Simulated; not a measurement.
BAsH₄O₂: several calculations on one system

## 1. Relaxation

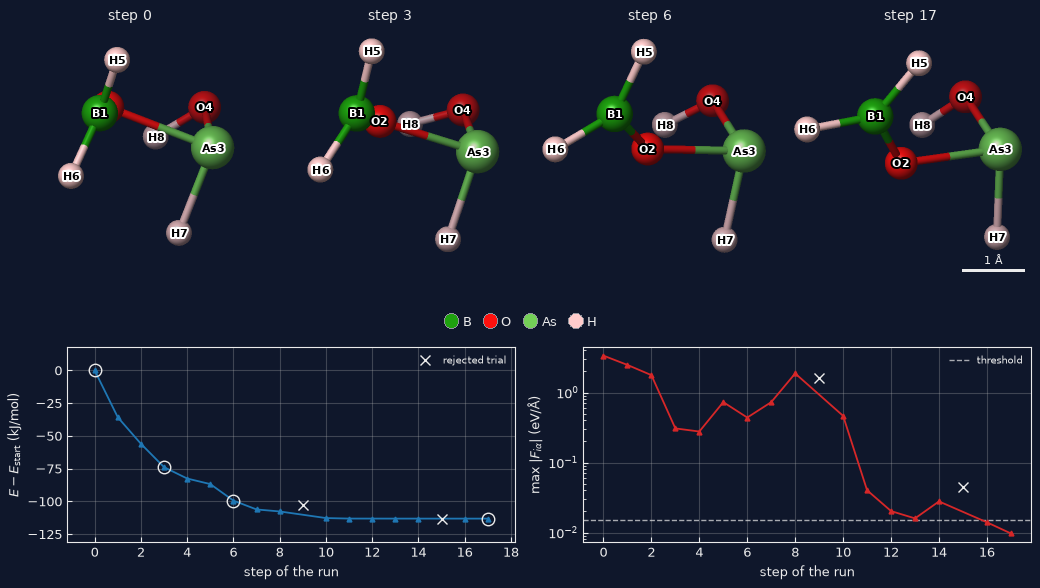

Frames of a relaxation of BAsH4O2, marked on the history of the run. The picture is a ball-and-stick view, seen from a free direction.

The run was meant to prepare an end point of a later path (torsion) calculation, from a guessed geometry; whether the relaxed structure still is that end point isn't judged here.

These are results of an electronic-structure code, RKS BHLYP/def2-SVP, not measurements.

Input file:
```yaml
crystal:
  periodic: [false, false, false]
  atoms:
    - { symbol: B, position_ang: [-0.2187, 1.6027, -0.0075] }
    - { symbol: O, position_ang: [0.5584, 0.4519, -0.1668] }
    - { symbol: As, position_ang: [-0.4236, -0.8806, 0.6516] }
    - { symbol: O, position_ang: [1.0877, -2.0559, 0.5357] }
    - { symbol: H, position_ang: [-0.1215, 2.3497, 0.8971] }
    - { symbol: H, position_ang: [-1.0593, 1.939, -0.8529] }
    - { symbol: H, position_ang: [-0.9965, -1.3604, -0.68] }
    - { symbol: H, position_ang: [1.2657, -2.1035, -0.4331] }
basis:
  gaussian: { orbitals: def2-SVP }
hamiltonian:
  xc: { name: BHLYP }
relax:
  f_tol: 0.015
  max_steps: 40
```

Launched with:
```bash
dft run input.yaml --threads 2 --pin off --max-ram 3072MiB --backend cpu --events-out ev --progress --plain --runs-dir out
```

### Describe the path.

The largest move after the best rigid fit is that of H6, 1.04 Å. By element the largest moves are H 1.04 Å, O 1.00 Å, As 0.16 Å, B 0.09 Å. Among the contacts that change: As3–O4 1.918 → 1.762 Å, B1–O2 1.398 → 1.341 Å, B1–H6 1.239 → 1.201 Å, O2–As3 1.847 → 1.813 Å. Bond angles that change, for instance: B1–O2–As3 104.4° → 123.6°, As3–O4–H8 103.4° → 113.8°, O2–As3–O4 89.8° → 98.6°. Among other motions, groups turn about B1–O2 by about 95°, O2–As3 by about 65°. After 15 accepted moves (17 points after the start) the energy has fallen by 113.1 kJ/mol. The largest force component goes from 3.4 to 0.0097 eV/Å. The line search rejected the trial steps at points 9, 15 of the run, counted from 0. Cost: 69 s on 2 threads of Arm Neoverse N1, on a shared host, peak memory 0.2 GiB. From step 0 to 3: O2 moves most (0.35 Å), energy −73.8 kJ/mol. From step 3 to 6: O and H atoms move most (0.51 Å), energy −25.5 kJ/mol. From step 6 to 17: H6 moves most (0.32 Å), energy −13.7 kJ/mol.

## 2. Relaxation

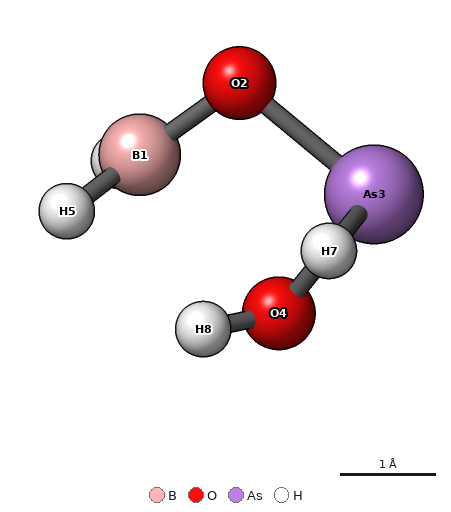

Starting structure of BAsH$_{4}$O$_{2}$. Style: ball-and-stick. Shown at a tilt.

The run was meant to prepare an end point of a later path (torsion) calculation, from a guessed geometry; whether the relaxed structure still is that end point isn't judged here.

Method: RKS BHLYP/def2-SVP.

Input file:
```yaml
crystal:
  periodic: [false, false, false]
  atoms:
    - { symbol: B, position_ang: [-0.2187, 1.6027, -0.0075] }
    - { symbol: O, position_ang: [0.5584, 0.4519, -0.1668] }
    - { symbol: As, position_ang: [-0.4236, -0.8806, 0.6516] }
    - { symbol: O, position_ang: [-1.92749, 0.30475, 0.76133] }
    - { symbol: H, position_ang: [-0.1215, 2.3497, 0.8971] }
    - { symbol: H, position_ang: [-1.0593, 1.939, -0.8529] }
    - { symbol: H, position_ang: [0.08471, -0.48845, 2.03703] }
    - { symbol: H, position_ang: [-1.58464, 1.05911, 1.29605] }
basis:
  gaussian: { orbitals: def2-SVP }
hamiltonian:
  xc: { name: BHLYP }
relax:
  f_tol: 0.015
  max_steps: 40
output:
  orbitals: {}
```

Run as
```bash
dft run input.yaml --threads 2 --pin off --max-ram 3072MiB --backend cpu --events-out ev --progress --plain --runs-dir out
```

### Where does the relaxation end?

After 16 accepted moves (17 points after the start) the energy has fallen by 28.8 kcal/mol. The largest force component goes from 2.3 to 0.0062 eV/Å. The line search rejected the trial step at point 12 of the run, counted from 0. H6 moves most after the best rigid fit: 1.43 Å. By element the largest moves are H 1.43 Å, O 0.75 Å, B 0.32 Å, As 0.16 Å. Near-neighbour distances that change, for instance: B1–O4 2.279 → 3.174 Å, As3–O4 1.918 → 1.763 Å, B1–O2 1.398 → 1.336 Å, B1–H6 1.239 → 1.200 Å. Among the angles between lasting bonds that change: B1–O2–As3 104.4° → 126.8°, As3–O4–H8 103.4° → 114.2°, O2–As3–O4 89.8° → 100.4°. Among other motions, groups turn about B1–O2 by about 90°, O2–As3 by about 30°. Cost: 71 s on 2 threads of Arm Neoverse N1, with other jobs on the host, peak memory 0.2 GiB.

The structure at the end:

```xyz
8

B    -0.1193    1.7618   -0.2675
O    -0.0374    0.4376   -0.4266
As   -0.5199   -0.8317    0.7753
O    -2.0625   -0.1790    1.3244
H    -0.5259    2.2386    0.7682
H     0.2325    2.4698   -1.1707
H     0.3431   -0.2526    1.8992
H    -2.0028    0.6936    1.7138
```

After the run, drawn alike:

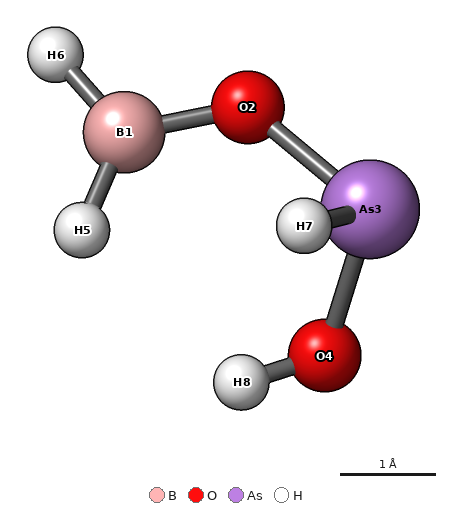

## 3. Path

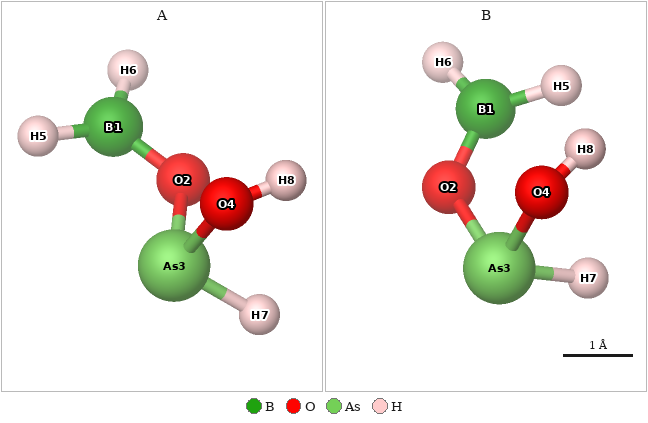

The two relaxed end points of a path for BAsH4O2. A ball-and-stick model, seen from a free direction.

Level of theory: RKS BHLYP/def2-SVP.

Run with 7 movable images; climbing image; force threshold 0.03 eV/Å; iteration limit 60.

Start:
```xyz
8

B    -0.2459    1.6254   -0.0905
O    -0.4162    0.3440   -0.4472
As   -0.3977   -1.0356    0.7290
O     1.2306   -1.6293    0.4133
H    -0.1160    1.9297    1.0698
H    -0.2318    2.4528   -0.9608
H    -1.1345   -1.9348   -0.2587
H     1.4036   -1.8093   -0.5109
```

End:
```xyz
8

B    -0.1883    1.3362   -0.1708
O    -0.8018    0.5233    0.6942
As   -0.6399   -1.2802    0.7904
O     1.1062   -1.4518    0.6214
H     0.5488    0.8936   -1.0229
H    -0.3950    2.5161   -0.0931
H    -0.9966   -1.5013   -0.6817
H     1.4586   -1.0931   -0.1934
```

Predict the minimum-energy path and its barrier.

The energy climbs by 4.01 kJ/mol to image 4 and then falls by 2.10 kJ/mol, so the end point sits at +1.91 kJ/mol. The motion is a rotation about the O2–As3 bond by about 145°. No bond forms or breaks between the ends. Bond angles that change up to the highest image, for instance: B1–O2–As3 123.6° → 130.8°, O2–As3–O4 98.6° → 101.7°. The band converged in 21 iterations, with a climbing image at the top. At the top, the vibrational analysis gives one imaginary mode (54i cm⁻¹), as a transition state must have.

Energies of the converged images:

```json
{"image": "0", "path (Å)": "0.00", "E (kJ/mol)": "0.00"}
{"image": "1", "path (Å)": "0.46", "E (kJ/mol)": "0.45"}
{"image": "2", "path (Å)": "0.91", "E (kJ/mol)": "1.92"}
{"image": "3", "path (Å)": "1.37", "E (kJ/mol)": "3.46"}
{"image": "4", "path (Å)": "1.83", "E (kJ/mol)": "4.01"}
{"image": "5", "path (Å)": "2.29", "E (kJ/mol)": "3.84"}
{"image": "6", "path (Å)": "2.75", "E (kJ/mol)": "3.44"}
{"image": "7", "path (Å)": "3.21", "E (kJ/mol)": "2.59"}
{"image": "8", "path (Å)": "3.67", "E (kJ/mol)": "1.91"}
```

The geometry at the top of the path:

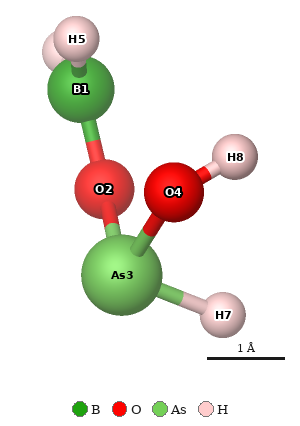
